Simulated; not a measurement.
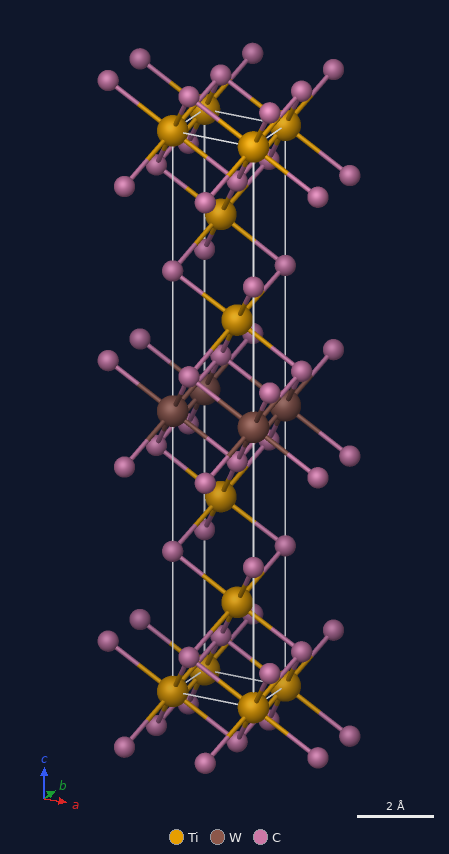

The crystal in a ball-and-stick representation, seen slightly off an axis. The conventional unit cell is drawn as a box. Some neighbours outside the box are added.

Ti₅WC₆, space group P-3m1 (No. 164), a = 3.063 Å, b = 3.063 Å, c = 15.072 Å, α = 90.00°, β = 90.00°, γ = 120.00°. The structure was taken from a structure type filled with these elements by a generator (whether the compound takes this form wasn't checked). Earlier steps of the study, as a rule a relaxation of our own, may have changed the cell and positions, so they can lie some per cent off the listed ones. A calculation with the program used it as input.

This one geometry was computed with an electronic-structure code (DFT, plane waves, PAW) at three levels of theory: PBE, r2SCAN and LDA.

> Which level gives the highest pressure at this volume, and what does that say about its equilibrium volume?

Highest: PBE (0.0 GPa), which points to the largest equilibrium volume. Lowest, with the smallest volume: LDA (-13.2 GPa). Levels within 0.5 GPa of each other can't be told apart.

> How does the band gap change with the level of theory?

All levels give a metal.

> Collect the results in a table.

| level | cutoff (eV) | k-mesh of the run's cell | gap (eV) | pressure (GPa) |
| --- | --- | --- | --- | --- |
| PBE | 420 | 12×12×4 | metal | 0.0 |
| r2SCAN | 500 | 12×12×4 | metal | -1.5 |
| LDA | 420 | 12×12×4 | metal | -13.2 |

Gaps are taken on the k-mesh, the band path or extra points of each run.

Wall times with 12 atoms in the input: LDA single point, 3.3 min; PBE single point, 3.5 min; r2SCAN single point, 5.2 min. They ran on one thread of Intel Xeon at 2.5 GHz (Skylake/Cascade Lake). Launch command: `dft run input.yaml --threads 1 --pin off --max-ram 2560MiB --backend cpu --events-out ev --progress --plain --runs-dir out`. This isn't a like-for-like benchmark. The hosts were shared, so the times are rough. The program was a development build.
